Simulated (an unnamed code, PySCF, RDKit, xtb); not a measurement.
# CH5O3Ta: ranking a sample of isomers, part 2 of 2

Which of a sample of isomers of CH5O3Ta is the most stable in the gas at 298.15 K, and what are its properties? The sample is small against all isomers, and the most stable one of this formula need not be in it. One structure proposed beforehand is put among the starts (marked given), to see whether the search confirms or beats it.

xtb, the unnamed code and PySCF; isolated molecules. Earlier steps stand in the parts before.

## 10. Energies at the top level

Single points at CCSD(T)/def2-SVP + MP2/def2-TZVPP - MP2/def2-SVP on the refined geometries decide the order.

c612ar, CCSD(T)/def2-SVP:

Input file input.yaml:

```yaml
crystal:
  periodic: [false, false, false]
  atoms:
    - {symbol: C, position_ang: [-0.304690, -1.349691, -0.692443]}
    - {symbol: O, position_ang: [1.542566, -0.035951, 1.369272]}
    - {symbol: O, position_ang: [-1.262388, 0.997657, 1.389218]}
    - {symbol: O, position_ang: [0.839511, 1.713643, -0.950408]}
    - {symbol: Ta, position_ang: [0.242624, 0.456400, 0.352113]}
    - {symbol: H, position_ang: [-0.608794, -2.134663, 0.020225]}
    - {symbol: H, position_ang: [0.550322, -1.740379, -1.269400]}
    - {symbol: H, position_ang: [-1.141345, -1.168636, -1.389090]}
    - {symbol: H, position_ang: [-1.451713, 1.072501, 2.328177]}
    - {symbol: H, position_ang: [1.677008, 2.137918, -1.154563]}
basis:
  gaussian:
    orbitals: def2-SVP
correlation:
  method: ccsd_t
  frozen_orbitals: {C: 1, Ta: 0, H: 0, O: 1}
```

On the command line:

```sh
$ dft run input.yaml --threads 2 --pin off --max-ram 5220MiB --events-out events.jsonl --progress --plain --runs-dir runs
```

Log, cut to the lines that bear on the results:

```text
Warning: RAYON_NUM_THREADS=2 ignored (pool sized by the plan → 2); use --threads N
Functional definition: HF
  name "HF"
[...]
1109 factors; integrals over basis functions are off by at most 9.7e-4 eV
[...]
mean field -8754.07349311 eV, -321.7062671477 hartree, gradient 2.1e-6 eV, S^2 0.000000; 0 other end points of the search recorded, 0 dependent functions left out
4 core orbitals not correlated: weight in the atoms' cores, before any rotation towards them, 1.000 or more for the frozen orbitals, at most 0.000 for the correlated occupied ones
reference -8754.07349311 eV, -321.7062671477 hartree; 20, 20 occupied and 89, 89 virtual orbitals, 1109 factors
second order -27.78276359 eV of doubles, -0.00000000 eV of singles
cycle   1  -26.35130652 eV  change     1.4e0 eV  update   2.2e-1
[...]
cycle  10  -27.66058748 eV  change   -3.8e-5 eV  update   2.6e-5
perturbative correction -1.02554210 eV, -0.0376879769 hartree
Total energy: -8782.75962268 eV, -322.7604629652 hartree
```

Wall time 21 s (2 threads of Arm Neoverse V2, shared host); peak memory 0.71 GiB.

## 11. c612ar at MP2/def2-TZVPP

Changes to input.yaml since step 10:

```diff
@@ -15,5 +15,5 @@
   gaussian:
-    orbitals: def2-SVP
+    orbitals: def2-TZVPP
 correlation:
-  method: ccsd_t
+  method: mp2
   frozen_orbitals: {C: 1, Ta: 0, H: 0, O: 1}
```

On the command line:

```sh
$ dft run input.yaml --threads 2 --pin off --max-ram 5220MiB --events-out events.jsonl --progress --plain --runs-dir runs
```

Log:

```text
Warning: RAYON_NUM_THREADS=2 ignored (pool sized by the plan → 2); use --threads N
[... 2 set-up lines as earlier in the session ...]
  exchange = exact_x
  correlation = 0
1548 factors; integrals over basis functions are off by at most 8.6e-4 eV
mean field evaluation 1: about -8753.0443 eV, gradient 7.7e1 eV
mean field evaluation 2: about -8753.2359 eV, gradient 7.7e1 eV
mean field evaluation 4: about -8763.5124 eV, gradient 1.3e1 eV
mean field evaluation 8: about -8763.8753 eV, gradient 1.0e0 eV
mean field -8763.87895669 eV, -322.0666112878 hartree, gradient 8.9e-6 eV, S^2 0.000000; 0 other end points of the search recorded, 0 dependent functions left out
4 core orbitals not correlated: weight in the atoms' cores, before any rotation towards them, 1.000 or more for the frozen orbitals, at most 0.000 for the correlated occupied ones
reference -8763.87895669 eV, -322.0666112878 hartree; 20, 20 occupied and 226, 226 virtual orbitals, 1548 factors
second order -35.95679292 eV of doubles, -0.00000000 eV of singles
Total energy: -8799.83574960 eV, -323.3879990551 hartree
```

It took 5.1 s on 2 threads of Arm Neoverse V2, shared host; peak memory 0.6 GiB.

## 12. c905 at CCSD(T)/def2-SVP

Input file input.yaml:

```yaml
crystal:
  periodic: [false, false, false]
  atoms:
    - symbol: C
      position_ang: [-0.601367, -1.704993, -1.078426]
    - symbol: O
      position_ang: [-0.197921, -0.585400, -0.366265]
    - symbol: O
      position_ang: [-0.594416, 1.409253, 2.113070]
    - symbol: O
      position_ang: [1.797280, 1.899993, -0.010366]
    - symbol: Ta
      position_ang: [0.336208, 0.914331, 0.581550]
    - symbol: H
      position_ang: [-0.063697, -2.597293, -0.718370]
    - symbol: H
      position_ang: [-0.388280, -1.575938, -2.152179]
    - symbol: H
      position_ang: [-1.683578, -1.872514, -0.952828]
    - symbol: H
      position_ang: [-1.071289, 1.659350, 2.901320]
    - symbol: H
      position_ang: [2.550159, 2.402010, -0.314406]
basis:
  gaussian: {orbitals: def2-SVP}
correlation: {method: ccsd_t, frozen_orbitals: {C: 1, Ta: 0, H: 0, O: 1}}
```

On the command line:

```sh
$ dft run input.yaml --threads 2 --pin off --max-ram 5220MiB --events-out events.jsonl --progress --plain --runs-dir runs
```

Log, cut to the lines that bear on the results:

```text
Warning: RAYON_NUM_THREADS=2 ignored (pool sized by the plan → 2); use --threads N
[... 2 set-up lines as earlier in the session ...]
[...]
1108 factors; integrals over basis functions are off by at most 1.4e-3 eV
[...]
mean field -8752.85081975 eV, -321.6613347303 hartree, gradient 9.7e-6 eV, S^2 0.000000; 0 other end points of the search recorded, 0 dependent functions left out
4 core orbitals not correlated: weight in the atoms' cores, before any rotation towards them, 1.000 or more for the frozen orbitals, at most 0.000 for the correlated occupied ones
reference -8752.85081975 eV, -321.6613347303 hartree; 20, 20 occupied and 89, 89 virtual orbitals, 1108 factors
second order -26.34707218 eV of doubles, -0.00000000 eV of singles
cycle   1  -25.90656967 eV  change    4.4e-1 eV  update   1.7e-1
[...]
cycle  10  -26.90086052 eV  change   -3.1e-5 eV  update   3.6e-5
perturbative correction -0.84007952 eV, -0.0308723528 hartree
Total energy: -8780.59175978 eV, -322.6807954731 hartree
```

It took 22 s on 2 threads of Arm Neoverse V2, shared host; peak memory 0.71 GiB.

## 13. The ranking

Energies in kcal/mol from c612ar; G adds the thermal terms to the CCSD(T)/def2-SVP + MP2/def2-TZVPP - MP2/def2-SVP energy. The columns left of the relaxed level are at the tight-binding geometries, except for labels with r, relaxed at the screening level.

| label | SMILES | spin | r2SCAN-D4/def2-SVP | PBE0-D4/def2-SVP | HF/def2-SVP | MP2/def2-SVP | CCSD(T)/def2-SVP + MP2/def2-TZVPP - MP2/def2-SVP | G | share at equilibrium | T1 |
| --- | --- | --- | --- | --- | --- | --- | --- | --- | --- | --- |
| c612ar | [CH3][Ta]([O])([OH])[OH] ‡ | singlet | 0.0 | 0.0 | 0.0 | 0.0 | 0.0 | 0.0 | 100.0 % | 0.020 |
| c905 | [CH3][O][Ta]([OH])[OH] ‡ | singlet | 66.0 | 50.8 | 28.2 | 61.3 | 55.1 | 54.8 | < 0.1 % | 0.022 |

‡ marks the bonded skeleton alone, with all bonds drawn single: no Lewis structure was assigned that passes a check against the bond lengths.

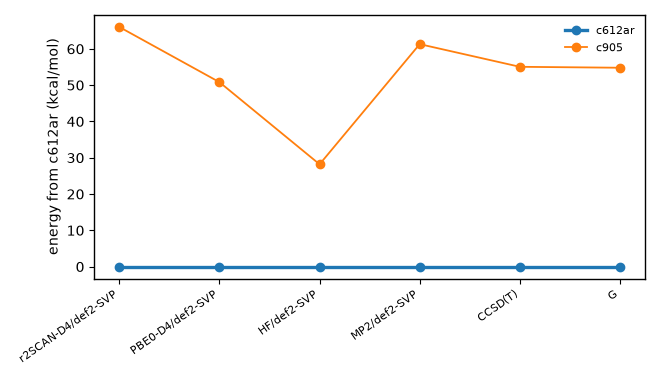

The finalists at each level, measured from c612ar.

Lowest found: c612ar, `[CH3][Ta]([O])([OH])[OH]` ‡, a singlet. Bond lengths: C1–Ta5 2.157 Å, O2–Ta5 1.722 Å, O3–Ta5 1.906 Å, O4–Ta5 1.906 Å, C1–H6 1.103 Å, C1–H7 1.103 Å, C1–H8 1.104 Å, O3–H9 0.961 Å, O4–H10 0.961 Å. Some angles: C1–Ta5–O2 103.8°, C1–Ta5–O3 107.5°, C1–Ta5–O4 107.5°, O2–Ta5–O3 110.8°, O2–Ta5–O4 110.8°, O3–Ta5–O4 115.6°, Ta5–C1–H6 110.7°, Ta5–C1–H7 110.7°, Ta5–C1–H8 111.1°, Ta5–O3–H9 135.2°.

```xyz
10

C    -0.3047   -1.3497   -0.6924
O     1.5426   -0.0360    1.3693
O    -1.2624    0.9977    1.3892
O     0.8395    1.7136   -0.9504
Ta    0.2426    0.4564    0.3521
H    -0.6088   -2.1347    0.0202
H     0.5503   -1.7404   -1.2694
H    -1.1413   -1.1686   -1.3891
H    -1.4517    1.0725    2.3282
H     1.6770    2.1379   -1.1546
```

‡ marks the bonded skeleton alone, with all bonds drawn single: no Lewis structure was assigned that passes a check against the bond lengths.

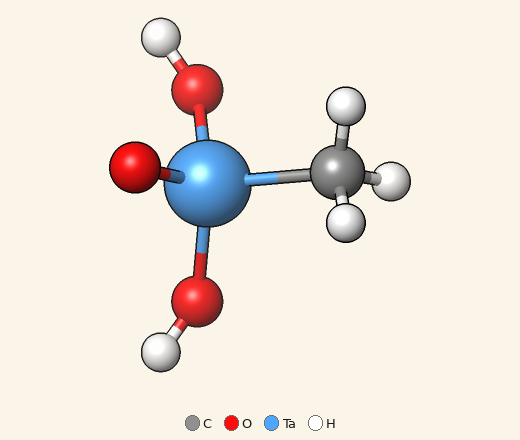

The lowest structure found, seen from a chosen angle (carbon grey, oxygen red, tantalum blue, hydrogen white).

## 14. Density, orbitals and dipole (PBE0/def2-TZVPD)

Input file input.yaml:

```yaml
basis:
  gaussian:
    orbitals: def2-TZVPD
crystal:
  periodic: [false, false, false]
  atoms:
    - {symbol: C, position_ang: [-0.304690, -1.349691, -0.692443]}
    - {symbol: O, position_ang: [1.542566, -0.035951, 1.369272]}
    - {symbol: O, position_ang: [-1.262388, 0.997657, 1.389218]}
    - {symbol: O, position_ang: [0.839511, 1.713643, -0.950408]}
    - {symbol: Ta, position_ang: [0.242624, 0.456400, 0.352113]}
    - {symbol: H, position_ang: [-0.608794, -2.134663, 0.020225]}
    - {symbol: H, position_ang: [0.550322, -1.740379, -1.269400]}
    - {symbol: H, position_ang: [-1.141345, -1.168636, -1.389090]}
    - {symbol: H, position_ang: [-1.451713, 1.072501, 2.328177]}
    - {symbol: H, position_ang: [1.677008, 2.137918, -1.154563]}
hamiltonian:
  xc: {name: PBE0}
output:
  forces: true
  orbitals: {seedname: orbitals}
```

On the command line:

```sh
$ dft run input.yaml --threads 2 --pin off --max-ram 5220MiB --events-out events.jsonl --progress --plain --runs-dir runs
```

Log, cut to the lines that bear on the results:

```text
Warning: RAYON_NUM_THREADS=2 ignored (pool sized by the plan → 2); use --threads N
[... 2 set-up lines as earlier in the session ...]
[...]
1416 factors; their error is unknown
[...]
mean field -8811.57659873 eV, -323.8194673021 hartree, gradient 2.4e-5 eV, S^2 0.000000; 0 other end points of the search recorded, 0 dependent functions left out
[...]
reference -8811.57664819 eV, -323.8194691199 hartree; 24, 24 occupied and 221, 221 virtual orbitals, 1416 factors
Total energy: -8811.57664819 eV, -323.8194691199 hartree
Atom 0 at    -0.304690    -1.349691    -0.692443 Å, force    -0.102975    -0.279343    -0.177988 eV/Å
Atom 1 at     1.542566    -0.035951     1.369272 Å, force    -0.085613     0.039887    -0.064746 eV/Å
Atom 2 at    -1.262388     0.997657     1.389218 Å, force    -0.092685     0.070887     0.089301 eV/Å
Atom 3 at     0.839511     1.713643    -0.950408 Å, force     0.050224     0.119721    -0.069896 eV/Å
Atom 4 at     0.242624     0.456400     0.352113 Å, force     0.226267    -0.023781     0.196240 eV/Å
Atom 5 at    -0.608794    -2.134663     0.020225 Å, force     0.074392     0.199401    -0.185627 eV/Å
Atom 6 at     0.550322    -1.740379    -1.269400 Å, force    -0.222005     0.098986     0.144481 eV/Å
Atom 7 at    -1.141345    -1.168636    -1.389090 Å, force     0.206185    -0.063287     0.166137 eV/Å
Atom 8 at    -1.451713     1.072501     2.328177 Å, force     0.105820    -0.036137    -0.196737 eV/Å
Atom 9 at     1.677008     2.137918    -1.154563 Å, force    -0.159611    -0.126334     0.098836 eV/Å
Dipole moment:    -0.218161     0.240142    -0.122579 e Å
```

It took 8.4 s on 2 threads of Arm Neoverse V2, shared host; peak memory 0.71 GiB.

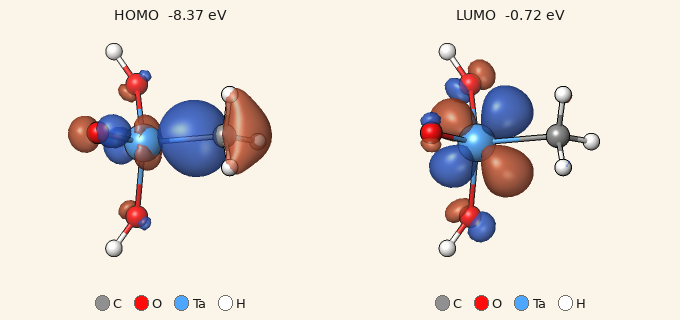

Frontier orbitals of this run, surfaces at ±0.2 Å^-3/2.

## 15. Electronic excitations (TD-CAM-B3LYP/def2-SVPD)

An in-house driver calls PySCF's response routines at TD-CAM-B3LYP/def2-SVPD; it has no typed input.

Log:

```text
coarse grid: 41960 points
cycle   1  E = -323.3270202920  dE = -1.283e+01  |g| = 1.205e+00  |ddm| = 8.197e+00
cycle   2  E = -323.1772300227  dE =  1.498e-01  |g| = 1.572e+00  |ddm| = 2.490e+00
cycle   3  E = -323.6218957184  dE = -4.447e-01  |g| = 4.537e-01  |ddm| = 1.247e+00
cycle   4  E = -323.6628786034  dE = -4.098e-02  |g| = 1.034e-01  |ddm| = 4.386e-01
cycle   5  E = -323.6644065958  dE = -1.528e-03  |g| = 5.655e-02  |ddm| = 1.159e-01
cycle   6  E = -323.6650473154  dE = -6.407e-04  |g| = 4.221e-03  |ddm| = 4.634e-02
cycle   7  E = -323.6650520784  dE = -4.763e-06  |g| = 2.304e-03  |ddm| = 8.074e-03
final grid: 87248 points
cycle   8  E = -323.6651587601  dE =  7.698e-08  |g| = 2.658e-03  |ddm| = 5.745e-03
cycle   9  E = -323.6651580006  dE =  7.596e-07  |g| = 3.274e-03  |ddm| = 5.811e-03
cycle  10  E = -323.6651603787  dE = -2.378e-06  |g| = 5.857e-04  |ddm| = 3.256e-03
cycle  11  E = -323.6651604456  dE = -6.689e-08  |g| = 7.431e-05  |ddm| = 4.386e-04
cycle  12  E = -323.6651604468  dE = -1.160e-09  |g| = 4.039e-05  |ddm| = 8.708e-05
cycle  13  E = -323.6651604473  dE = -4.979e-10  |g| = 8.207e-06  |ddm| = 6.411e-05
converged SCF energy = -323.6651604473

Static polarisability (au): isotropic 63.327, principal 59.636 62.216 68.129

Singlet excitations
state   eV       nm        f      main configurations
  1   5.9597    208.0   0.00202   H->L+1 0.97
  2   6.5563    189.1   0.00676   H->L+2 0.88
  3   6.8533    180.9   0.00052   H-2->L+1 0.36, H-1->L+2 0.29, H-3->L+1 0.24
  4   6.9272    179.0   0.00776   H-1->L+1 0.88
  5   7.0333    176.3   0.00233   H-2->L+1 0.53, H-3->L+1 0.32
  6   7.0795    175.1   0.00002   H-1->L+2 0.45, H-3->L+1 0.39
  7   7.2192    171.7   0.00057   H-2->L+2 0.72
  8   7.2564    170.9   0.00086   H->L 0.81

Triplet excitations (Tamm-Dancoff, eV): 5.4958 5.9089 6.3357
```

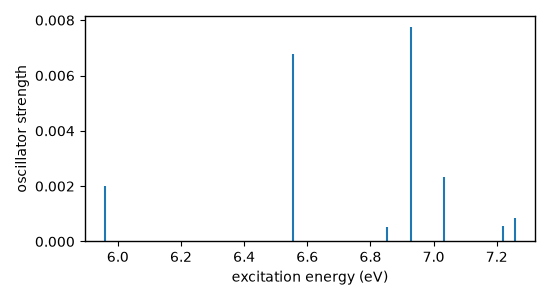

Vertical excitations as sticks.

The roots found:

| excited state | energy (eV) | strength |
| --- | --- | --- |
| 1 | 5.960 | 0.0020 |
| 2 | 6.556 | 0.0068 |
| 3 | 6.853 | 0.0005 |
| 4 | 6.927 | 0.0078 |
| 5 | 7.033 | 0.0023 |
| 6 | 7.080 | 0.0000 |
| 7 | 7.219 | 0.0006 |
| 8 | 7.256 | 0.0009 |

## 16. The cation at the same geometry (PBE0/def2-TZVPD)

Input file input.yaml:

```yaml
crystal:
  periodic: [false, false, false]
  atoms:
    - symbol: C
      position_ang: [-0.304690, -1.349691, -0.692443]
    - symbol: O
      position_ang: [1.542566, -0.035951, 1.369272]
    - symbol: O
      position_ang: [-1.262388, 0.997657, 1.389218]
    - symbol: O
      position_ang: [0.839511, 1.713643, -0.950408]
    - symbol: Ta
      position_ang: [0.242624, 0.456400, 0.352113]
    - symbol: H
      position_ang: [-0.608794, -2.134663, 0.020225]
    - symbol: H
      position_ang: [0.550322, -1.740379, -1.269400]
    - symbol: H
      position_ang: [-1.141345, -1.168636, -1.389090]
    - symbol: H
      position_ang: [-1.451713, 1.072501, 2.328177]
    - symbol: H
      position_ang: [1.677008, 2.137918, -1.154563]
basis:
  gaussian:
    orbitals: def2-TZVPD
total_charge: 1
magnetization:
  spin_polarized: true
  initial_magnetization: 1
hamiltonian:
  xc: pbe0
```

On the command line:

```sh
$ dft run input.yaml --threads 2 --pin off --max-ram 5220MiB --events-out events.jsonl --progress --plain --runs-dir runs
```

Log:

```text
Warning: RAYON_NUM_THREADS=2 ignored (pool sized by the plan → 2); use --threads N
[... 2 set-up lines as earlier in the session ...]
  parameter a = 0.25
  parameter kappa = 0.804
  parameter beta = 0.06672455060314922
  exchange = (1 - a)*pbe_x(kappa = kappa, mu = beta*pi^2/3) + a*exact_x
  correlation = pbe_c(beta = beta)
1416 factors; their error is unknown
mean field evaluation 1: about -8771.0339 eV, gradient 9.5e1 eV
mean field evaluation 2: about -8542.7358 eV, gradient 2.4e2 eV
mean field evaluation 4: about -8791.0451 eV, gradient 5.2e1 eV
mean field evaluation 8: about -8801.1357 eV, gradient 7.5e-1 eV
mean field evaluation 16: about -8801.1608 eV, gradient 4.2e-2 eV
mean field evaluation 32: about -8801.1608 eV, gradient 6.7e-5 eV
mean field -8801.16077968 eV, -323.4366930122 hartree, gradient 2.6e-5 eV, S^2 0.763570; 6 other end points of the search recorded, 0 dependent functions left out
reference -8801.16082733 eV, -323.4366947633 hartree; 24, 23 occupied and 221, 222 virtual orbitals, 1416 factors
Total energy: -8801.16082733 eV, -323.4366947633 hartree
```

Wall time 23 s (2 threads of Arm Neoverse V2, shared host); peak memory 0.84 GiB.

Difference from the parent: 10.42 eV.

## 17. The anion at the same geometry (PBE0/def2-TZVPD)

Changes to input.yaml since step 16:

```diff
@@ -24,9 +24,6 @@
 basis:
-  gaussian:
-    orbitals: def2-TZVPD
-total_charge: 1
-magnetization:
-  spin_polarized: true
-  initial_magnetization: 1
-hamiltonian:
-  xc: pbe0
+  gaussian: {orbitals: def2-TZVPD}
+hamiltonian: {xc: pbe0}
+scf: {lower_state_search: "off"}
+magnetization: {spin_polarized: true, initial_magnetization: 1}
+total_charge: -1
```

On the command line:

```sh
$ dft run input.yaml --threads 2 --pin off --max-ram 5220MiB --events-out events.jsonl --progress --plain --runs-dir runs
```

Log, cut to the lines that bear on the results:

```text
Warning: RAYON_NUM_THREADS=2 ignored (pool sized by the plan → 2); use --threads N
[... 2 set-up lines as earlier in the session ...]
[...]
1416 factors; their error is unknown
[...]
mean field -8811.03716488 eV, -323.7996434739 hartree, gradient 8.5e-6 eV, S^2 0.750305; 0 other end points of the search recorded, 0 dependent functions left out
reference -8811.03721440 eV, -323.7996452936 hartree; 25, 24 occupied and 220, 221 virtual orbitals, 1416 factors
Total energy: -8811.03721440 eV, -323.7996452936 hartree
Checks for a lower state left out: stability, starts, cluster_reference, orbital_swaps, neighbouring_geometries, increment
```

Wall time 9.9 s (2 threads of Arm Neoverse V2, shared host); peak memory 0.77 GiB.

Parent less the species with the added electron: -0.54 eV. The extra electron isn't bound at this geometry, so the number measures the basis, not the molecule.

## 18. The triplet at the same geometry (PBE0/def2-TZVPD)

Input file input.yaml:

```yaml
crystal:
  periodic: [false, false, false]
  atoms:
    - {symbol: C, position_ang: [-0.304690, -1.349691, -0.692443]}
    - {symbol: O, position_ang: [1.542566, -0.035951, 1.369272]}
    - {symbol: O, position_ang: [-1.262388, 0.997657, 1.389218]}
    - {symbol: O, position_ang: [0.839511, 1.713643, -0.950408]}
    - {symbol: Ta, position_ang: [0.242624, 0.456400, 0.352113]}
    - {symbol: H, position_ang: [-0.608794, -2.134663, 0.020225]}
    - {symbol: H, position_ang: [0.550322, -1.740379, -1.269400]}
    - {symbol: H, position_ang: [-1.141345, -1.168636, -1.389090]}
    - {symbol: H, position_ang: [-1.451713, 1.072501, 2.328177]}
    - {symbol: H, position_ang: [1.677008, 2.137918, -1.154563]}
basis:
  gaussian: {orbitals: def2-TZVPD}
magnetization: {spin_polarized: true, initial_magnetization: 2}
hamiltonian: {xc: pbe0}
```

On the command line:

```sh
$ dft run input.yaml --threads 2 --pin off --max-ram 5220MiB --events-out events.jsonl --progress --plain --runs-dir runs
```

Log, cut to the lines that bear on the results:

```text
Warning: RAYON_NUM_THREADS=2 ignored (pool sized by the plan → 2); use --threads N
[... 7 set-up lines as earlier in the session ...]
1416 factors; their error is unknown
mean field evaluation 1: about -8788.8402 eV, gradient 7.2e1 eV
mean field evaluation 2: about -8687.5181 eV, gradient 1.7e2 eV
mean field evaluation 4: about -8805.4869 eV, gradient 1.3e1 eV
mean field evaluation 8: about -8806.0670 eV, gradient 2.6e-1 eV
mean field evaluation 16: about -8806.0896 eV, gradient 6.2e-3 eV
mean field evaluation 32: about -8806.0896 eV, gradient 2.9e-5 eV
mean field -8806.08955508 eV, -323.6178221673 hartree, gradient 1.6e-5 eV, S^2 2.006316; 6 other end points of the search recorded, 0 dependent functions left out
reference -8806.08960365 eV, -323.6178239523 hartree; 25, 23 occupied and 220, 222 virtual orbitals, 1416 factors
Total energy: -8806.08960365 eV, -323.6178239523 hartree
```

It took 25 s on 2 threads of Arm Neoverse V2, shared host; peak memory 0.84 GiB.

It lies 5.49 eV above the singlet.

## 19. Outcome

This closing draws on all 2 parts.

| quantity | value |
| --- | --- |
| lowest structure found | [CH3][Ta]([O])([OH])[OH] ‡, singlet |
| next finalist | [CH3][O][Ta]([OH])[OH] ‡, singlet, 54.8 kcal/mol higher in G |
| share at equilibrium, among the finalists | 100.0 % |
| funnel | 6 starts, 2 minima at GFN2-xTB, 4 screening runs, 1 rescued, 3 relaxed, 2 ranked |
| dipole moment (PBE0/def2-TZVPD) | 1.67 D |
| HOMO energy (PBE0/def2-TZVPD) | -8.37 eV |
| LUMO energy (PBE0/def2-TZVPD) | -0.72 eV |
| HOMO–LUMO gap (PBE0/def2-TZVPD) | 7.64 eV |
| lowest excitation (TD-CAM-B3LYP/def2-SVPD) | 5.96 eV (f = 0.002) |
| lowest triplet excitation, same level, Tamm-Dancoff | 5.50 eV |
| vertical ionisation energy | 10.42 eV |
| vertical electron affinity | -0.54 eV (unbound: the value depends on the basis) |
| vertical triplet less singlet | +5.49 eV |

In words: The lowest structure found is `[CH3][Ta]([O])([OH])[OH]` ‡. The margin of 54.8 kcal/mol over the next finalist is beyond the usual error of the last level; it says nothing of structures that weren't ranked. r2SCAN-D4/def2-SVP, PBE0-D4/def2-SVP, HF/def2-SVP and MP2/def2-SVP already put its bonding pattern lowest among the structures in one piece. A large T1 diagnostic among the finalists warns that one reference determinant may not suffice. It concerns: the winner; the finalist [CH3][O][Ta]([OH])[OH] ‡ (singlet). Spin-orbit coupling, which matters for elements this heavy, is left out. The structure proposed beforehand is the winner. Lowest found is not proven lowest: the search is finite, and each finalist counts with one conformer. Only 1 drawn pattern was tried, so whole families of isomers are missing, and the result ranks this sample alone. The lowest isomer need not be the one that is made and kept in a bottle, which depends on barriers.

‡ marks the bonded skeleton alone, with all bonds drawn single: no Lewis structure was assigned that passes a check against the bond lengths.
